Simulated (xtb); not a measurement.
Geometry relaxation of C$_{2}$H$_{7}$Ge$_{2}$O (part 1 of 4)

- system: C$_{2}$H$_{7}$Ge$_{2}$O, multiplicity 2
- method: GFN2-xTB (xtb 6.7.1)

The geometry comes from this level: GFN2-xTB.

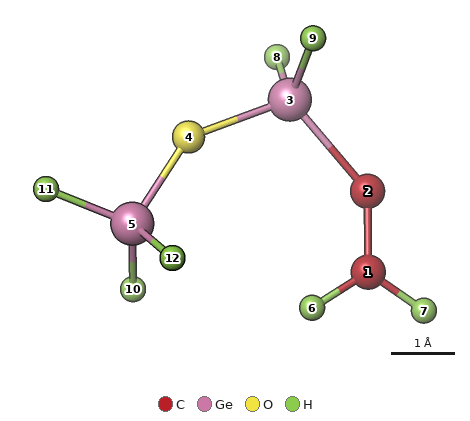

*The input geometry (ball-and-stick view, seen at a tilt; atoms are numbered from 1 in the order of the input). Sticks mark near contacts.*

### Input file (input.xyz)
```
12
C2H7Ge2O
C     -0.45838     2.03491     0.74203
C     -0.83985     0.98415     1.39828
Ge    -0.75329    -0.91825     1.24057
O      0.05572    -1.36984    -0.26432
Ge     0.97518    -0.77400    -1.60245
H      0.08638     1.97701    -0.20699
H     -0.64738     3.04690     1.07814
H     -2.11244    -1.54658     1.12627
H      0.06933    -1.53504     2.33756
H      0.09099     0.11760    -2.43185
H      1.37596    -2.01760    -2.32980
H      2.15778     0.00074    -1.08744
```

### File xcontrol
```
$chrg 0
$spin 1
$end
```

Machine: 1 thread of Arm Neoverse V2, 128 GiB of memory available, shared host.

Launch command:
```bash
xtb input.xyz -I xcontrol --ohess vtight --parallel 1 > run.log
```

### Log
```
* xtb version 6.7.1
   ID    Z sym.   atoms
    1    6 C      1, 2
    2   32 Ge     3, 5
    3    8 O      4
    4    1 H      6-12

           -------------------------------------------------
          |                Calculation Setup                |
           -------------------------------------------------

          program call               : xtb input.xyz -I xcontrol --ohess vtight --parallel 1
          coordinate file            : input.xyz
          omp threads                :                     1

           -------------------------------------------------
          |                 G F N 2 - x T B                 |
           -------------------------------------------------

      * Hamiltonian:
        H0-scaling (s, p, d)           1.850000    2.230000    2.230000
        zeta-weighting                 0.500000
      * Dispersion:
        s8                             2.700000
        a1                             0.520000
        a2                             5.000000
        s9                             5.000000
      * Repulsion:
        kExp                           1.500000    1.000000
        rExp                           1.000000
      * Coulomb:
        alpha                          2.000000
        third order                    shell-resolved
        anisotropic                    true
        a3                             3.000000
        a5                             4.000000
        cn-shift                       1.200000
        cn-exp                         4.000000
        max-rad                        5.000000

          ...................................................
          :                      SETUP                      :
          :.................................................:
          :  # basis functions                  39          :
          :  # atomic orbitals                  37          :
          :  # shells                           19          :
          :  # electrons                        29          :
          :  max. iterations                   250          :
          :  Hamiltonian                  GFN2-xTB          :
          :  restarted?                      false          :
          :  GBSA solvation                  false          :
          :  PC potential                    false          :
          :  electronic temp.          300.0000000     K    :
          :  accuracy                    1.0000000          :
          :  -> integral cutoff          0.2500000E+02      :
          :  -> integral neglect         0.1000000E-07      :
          :  -> SCF convergence          0.1000000E-05 Eh   :
          :  -> wf. convergence          0.1000000E-03 e    :
          :  Broyden damping             0.4000000          :
          :  net charge                          0          :
          :  unpaired electrons                  1          :
          ...................................................

 iter      E             dE          RMSdq      gap      omega  full diag
   1    -15.5889771 -0.155890E+02  0.134E+01    2.70       0.0  T
   2    -15.6194162 -0.304392E-01  0.743E+00    2.91       1.0  T
   3    -15.7275686 -0.108152E+00  0.571E+00    2.81       1.0  T
   4    -15.8026403 -0.750717E-01  0.233E+00    2.92       1.0  T
   5    -15.8166609 -0.140206E-01  0.599E-01    2.95       1.0  T
   6    -15.8184821 -0.182117E-02  0.192E-01    2.89       1.0  T
   7    -15.8184726  0.948268E-05  0.138E-01    2.93       1.0  T
   8    -15.8185610 -0.884436E-04  0.598E-02    2.90       1.0  T
   9    -15.8185732 -0.121546E-04  0.139E-02    2.91       2.1  T
  10    -15.8185732  0.882309E-08  0.394E-03    2.91       7.3  T
  11    -15.8185732 -0.293883E-07  0.190E-03    2.91      15.2  T
  12    -15.8185732 -0.745263E-08  0.639E-04    2.91      45.2  T
  13    -15.8185732 -0.261632E-09  0.220E-04    2.91     131.1  T

   *** convergence criteria satisfied after 13 iterations ***

         #    Occupation            Energy/Eh            Energy/eV
      -------------------------------------------------------------
         1        2.0000           -0.6782750             -18.4568
       ...           ...                  ...                  ...
         9        2.0000           -0.4792188             -13.0402
        10        2.0000           -0.4479081             -12.1882
        11        2.0000           -0.4404775             -11.9860
        12        2.0000           -0.4308809             -11.7249
        13        2.0000           -0.4290535             -11.6751
        14        2.0000           -0.4172753             -11.3546
        15        1.0000           -0.3377767              -9.1914 (HOMO)
        16                         -0.2308890              -6.2828 (LUMO)
        17                         -0.1536929              -4.1822
        18                         -0.1137553              -3.0954
        19                         -0.1120359              -3.0487
        20                         -0.1004023              -2.7321
       ...                                ...                  ...
        37                          1.1537598              31.3954
      -------------------------------------------------------------
                  HL-Gap            0.1068877 Eh            2.9086 eV
             Fermi-level           -0.3309294 Eh           -9.0050 eV

 SCC (total)                   0 d,  0 h,  0 min,  0.007 sec
 SCC setup                      ...        0 min,  0.000 sec (  1.107%)
 Dispersion                     ...        0 min,  0.000 sec (  0.643%)
 classical contributions        ...        0 min,  0.000 sec (  0.123%)
 integral evaluation            ...        0 min,  0.001 sec ( 12.805%)
 iterations                     ...        0 min,  0.004 sec ( 59.080%)
 molecular gradient             ...        0 min,  0.002 sec ( 24.516%)
 printout                       ...        0 min,  0.000 sec (  1.555%)

         :::::::::::::::::::::::::::::::::::::::::::::::::::::
         ::                     SUMMARY                     ::
         :::::::::::::::::::::::::::::::::::::::::::::::::::::
         :: total energy             -15.673329136708 Eh    ::
         :: gradient norm              0.000449507458 Eh/a0 ::
         :: HOMO-LUMO gap              2.908563524765 eV    ::
         ::.................................................::
         :: SCC energy               -15.818553933787 Eh    ::
         :: -> isotropic ES            0.018388574168 Eh    ::
         :: -> anisotropic ES         -0.004207834105 Eh    ::
         :: -> anisotropic XC          0.006701096633 Eh    ::
         :: -> dispersion             -0.008001261309 Eh    ::
         :: repulsion energy           0.145224797079 Eh    ::
         :: add. restraining           0.000000000000 Eh    ::
         :: total charge              -0.000000000000 e     ::
         :::::::::::::::::::::::::::::::::::::::::::::::::::::

      -----------------------------------------------------------
     |                   =====================                   |
     |                        A N C O P T                        |
     |                   =====================                   |
     |               Approximate Normal Coordinate               |
     |                Rational Function Optimizer                |
      -----------------------------------------------------------

          ...................................................
          :                      SETUP                      :
          :.................................................:
          :   optimization level         verytight          :
          :   max. optcycles                   240          :
          :   ANC micro-cycles                  20          :
          :   degrees of freedom                30          :
          :.................................................:
          :   RF solver                   davidson          :
          :   write xtbopt.log                true          :
          :   linear?                        false          :
          :   energy convergence         0.1000000E-06 Eh   :
          :   grad. convergence          0.2000000E-03 Eh/α :
          :   maximum RF displ.          1.0000000          :
          :   Hlow (freq-cutoff)         0.1000000E-01      :
          :   Hmax (freq-cutoff)         5.0000000          :
          :   S6 in model hess.         20.0000000          :
          ...................................................

generating ANC from exact Hessian ...
Using Lindh-Hessian (1995)
 Shifting diagonal of input Hessian by    9.7179044184517623E-003
 Lowest  eigenvalues of input Hessian
    0.000000    0.000000    0.000000    0.000000    0.000000    0.000000
    0.010000    0.011622    0.011922    0.015410    0.015782    0.020175
    0.023292    0.023904    0.024260    0.026080    0.027095    0.031542
 Highest eigenvalues
    0.546359    0.637824    0.739173    1.246383    1.409875    1.889108

........................................................................
.............................. CYCLE    1 ..............................
........................................................................

 iter      E             dE          RMSdq      gap      omega  full diag
   1    -15.8185732 -0.158186E+02  0.698E-05    2.91       0.0  T
   2    -15.8185732  0.788880E-11  0.584E-05    2.91     494.5  T
   3    -15.8185732 -0.233982E-10  0.254E-05    2.91    1138.1  T
     SCC iter.                  ...        0 min,  0.001 sec
     gradient                   ...        0 min,  0.001 sec
 * total energy  :   -15.6733291 Eh     change       -0.4235723E-10 Eh
   gradient norm :     0.0004491 Eh/α   predicted     0.0000000E+00 (-100.00%)
   displ. norm   :     0.0093048 α      lambda       -0.1115879E-05
   maximum displ.:     0.0049797 α      in ANC's #4, #1, #10, ...

........................................................................
.............................. CYCLE    2 ..............................
........................................................................

 iter      E             dE          RMSdq      gap      omega  full diag
   1    -15.8185836 -0.158186E+02  0.161E-02    2.91       0.0  T
   2    -15.8185836 -0.169967E-07  0.916E-03    2.91       3.2  T
   3    -15.8185835  0.736976E-07  0.508E-03    2.91       5.7  T
   4    -15.8185836 -0.739281E-07  0.177E-03    2.91      16.3  T
   5    -15.8185836 -0.925244E-08  0.653E-04    2.91      44.2  T
   6    -15.8185836 -0.535858E-09  0.424E-04    2.91      68.2  T
     SCC iter.                  ...        0 min,  0.002 sec
     gradient                   ...        0 min,  0.002 sec
 * total energy  :   -15.6733299 Eh     change       -0.7892544E-06 Eh
   gradient norm :     0.0003486 Eh/α   predicted    -0.5590952E-06 ( -29.16%)
   displ. norm   :     0.0275539 α      lambda       -0.2694704E-05
   maximum displ.:     0.0147371 α      in ANC's #1, #4, #5, ...

........................................................................
.............................. CYCLE    3 ..............................
........................................................................

 iter      E             dE          RMSdq      gap      omega  full diag
   1    -15.8186123 -0.158186E+02  0.303E-02    2.91       0.0  T
   2    -15.8186124 -0.874820E-07  0.175E-02    2.91       1.6  T
   3    -15.8186121  0.276858E-06  0.101E-02    2.91       2.9  T
   4    -15.8186124 -0.268187E-06  0.404E-03    2.91       7.1  T
   5    -15.8186124 -0.501666E-07  0.137E-03    2.91      21.1  T
   6    -15.8186124 -0.241107E-08  0.896E-04    2.91      32.2  T
   7    -15.8186124 -0.219514E-08  0.207E-04    2.91     139.3  T
     SCC iter.                  ...        0 min,  0.002 sec
     gradient                   ...        0 min,  0.001 sec
 * total energy  :   -15.6733311 Eh     change       -0.1205807E-05 Eh
   gradient norm :     0.0008137 Eh/α   predicted    -0.1347674E-05 (  11.77%)
   displ. norm   :     0.0246537 α      lambda       -0.2701546E-05
   maximum displ.:     0.0163884 α      in ANC's #4, #1, #5, ...

........................................................................
.............................. CYCLE    4 ..............................
........................................................................

 iter      E             dE          RMSdq      gap      omega  full diag
   1    -15.8186227 -0.158186E+02  0.246E-02    2.91       0.0  T
   2    -15.8186227 -0.645003E-08  0.146E-02    2.91       2.0  T
   3    -15.8186226  0.122553E-06  0.508E-03    2.91       5.7  T
   4    -15.8186227 -0.127013E-06  0.161E-03    2.91      17.9  T
   5    -15.8186227 -0.556008E-08  0.853E-04    2.91      33.8  T
   6    -15.8186227 -0.961228E-09  0.427E-04    2.91      67.6  T
     SCC iter.                  ...        0 min,  0.002 sec
     gradient                   ...        0 min,  0.001 sec
 * total energy  :   -15.6733343 Eh     change       -0.3134267E-05 Eh
   gradient norm :     0.0007119 Eh/α   predicted    -0.1350547E-05 ( -56.91%)
   displ. norm   :     0.0675910 α      lambda       -0.4147939E-05
   maximum displ.:     0.0431790 α      in ANC's #4, #1, #5, ...

........................................................................
.............................. CYCLE    5 ..............................
........................................................................

 iter      E             dE          RMSdq      gap      omega  full diag
   1    -15.8185595 -0.158186E+02  0.475E-02    2.91       0.0  T
   2    -15.8185595 -0.361935E-07  0.297E-02    2.91       1.0  T
   3    -15.8185595  0.107585E-07  0.254E-03    2.91      11.4  T
   4    -15.8185595 -0.865100E-09  0.259E-03    2.91      11.1  T
   5    -15.8185595 -0.268289E-07  0.865E-04    2.91      33.4  T
   6    -15.8185595 -0.346494E-09  0.416E-04    2.91      69.4  T
     SCC iter.                  ...        0 min,  0.002 sec
     gradient                   ...        0 min,  0.001 sec
 * total energy  :   -15.6733385 Eh     change       -0.4266251E-05 Eh
   gradient norm :     0.0006738 Eh/α   predicted    -0.2079282E-05 ( -51.26%)
   displ. norm   :     0.0673491 α      lambda       -0.2514122E-05
   maximum displ.:     0.0406016 α      in ANC's #4, #1, #5, ...

........................................................................
.............................. CYCLE    6 ..............................
........................................................................

 iter      E             dE          RMSdq      gap      omega  full diag
   1    -15.8184904 -0.158185E+02  0.416E-02    2.91       0.0  T
   2    -15.8184904 -0.278977E-07  0.262E-02    2.91       1.1  T
   3    -15.8184904 -0.740471E-08  0.221E-03    2.91      13.0  T
   4    -15.8184904  0.972036E-08  0.192E-03    2.91      15.0  T
   5    -15.8184904 -0.164681E-07  0.704E-04    2.91      41.0  T
   6    -15.8184904 -0.610171E-09  0.263E-04    2.91     109.8  T
     SCC iter.                  ...        0 min,  0.002 sec
     gradient                   ...        0 min,  0.001 sec
 * total energy  :   -15.6733413 Eh     change       -0.2733891E-05 Eh
   gradient norm :     0.0006733 Eh/α   predicted    -0.1259890E-05 ( -53.92%)
   displ. norm   :     0.0645738 α      lambda       -0.2254703E-05
   maximum displ.:     0.0381920 α      in ANC's #4, #1, #5, ...

........................................................................
.............................. CYCLE    7 ..............................
........................................................................

 iter      E             dE          RMSdq      gap      omega  full diag
   1    -15.8185399 -0.158185E+02  0.409E-02    2.91       0.0  T
   2    -15.8185399 -0.294616E-07  0.251E-02    2.91       1.2  T
   3    -15.8185398  0.103501E-06  0.570E-03    2.91       5.1  T
   4    -15.8185399 -0.117611E-06  0.208E-03    2.91      13.9  T
   5    -15.8185400 -0.556931E-08  0.823E-04    2.91      35.1  T
   6    -15.8185400  0.732387E-09  0.532E-04    2.91      54.2  T
     SCC iter.                  ...        0 min,  0.002 sec
     gradient                   ...        0 min,  0.002 sec
 * total energy  :   -15.6733435 Eh     change       -0.2281012E-05 Eh
   gradient norm :     0.0004414 Eh/α   predicted    -0.1129347E-05 ( -50.49%)
   displ. norm   :     0.0361101 α      lambda       -0.1123467E-05
   maximum displ.:     0.0222886 α      in ANC's #1, #4, #5, ...

........................................................................
.............................. CYCLE    8 ..............................
........................................................................
```

Run time: the xtb run behind this (12 atoms in its input) took 0.42 s of wall time on one thread of Arm Neoverse V2. The machine was shared, so the time is rough.
